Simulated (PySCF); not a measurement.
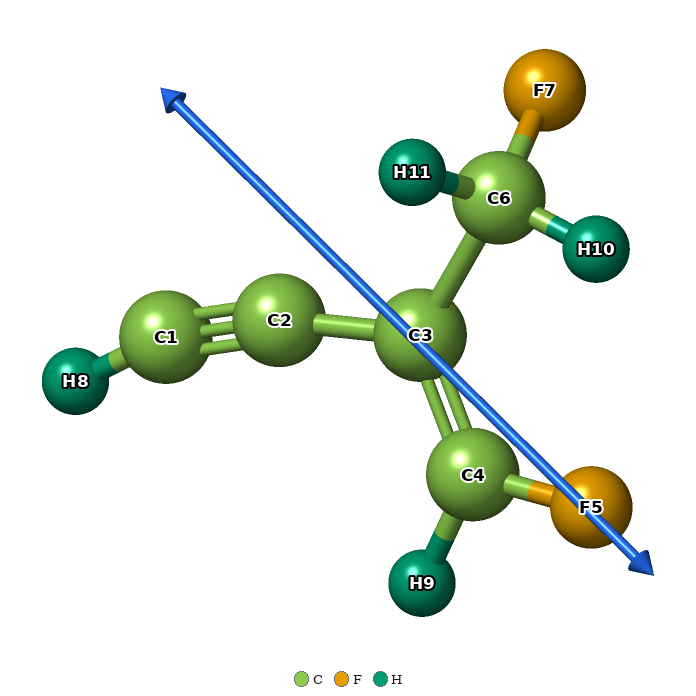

The double arrow shows the direction of the transition dipole to excited singlet state 2 (its length means nothing). Geometry: a frame of a GFN2-xTB molecular-dynamics simulation, not a minimum. Properties computed with TDDFT PBE0/def2-SVPD, vertical, gas phase, core orbitals frozen in the response (PySCF 2.14.0).

Question: Where does the transition lie, and how strong is it?

Answer: 5.45 eV (228 nm), oscillator strength 0.14, mainly HOMO → LUMO (weight 0.74); transition dipole 2.56 D.

Timing: the TDDFT PBE0/def2-SVPD run behind this (11 atoms in its input) needed 47 s of wall time on one thread (processor not recorded).
